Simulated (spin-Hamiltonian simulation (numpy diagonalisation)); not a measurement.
# EPR spectrum of Ti³⁺

This powder spectrum is simulated, not measured: a spin Hamiltonian for Ti³⁺ with chosen parameters was diagonalised for many field directions at 9.8 GHz.

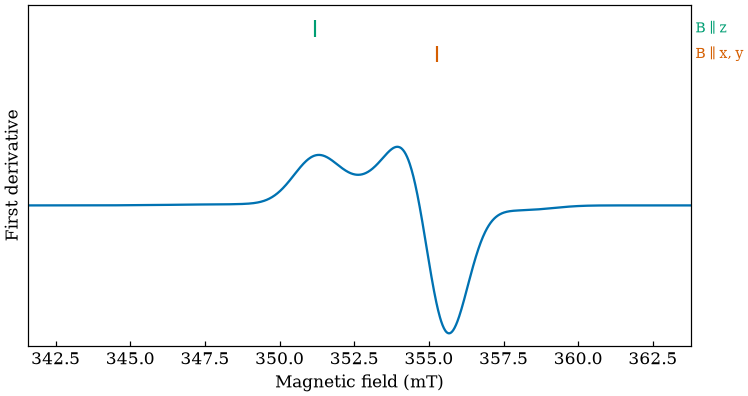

Parameters: spin S = 1/2; g⊥ = 1.9709 and g∥ = 1.9938; A⊥(⁴⁷Ti) = 26.2 MHz and A∥(⁴⁷Ti) = 45.9 MHz for the 7.4 % of Ti atoms that are ⁴⁷Ti; line width 1.5 mT from peak to peak.

The marks above the curve show where single crystallites absorb with the field along the named axis, hyperfine splitting left out. The main signal is spread out because g depends on direction. It starts near 351.2 mT, where crystallites with the axis of largest g (1.9938) along the field absorb, and ends near 355.3 mT (g = 1.9709).
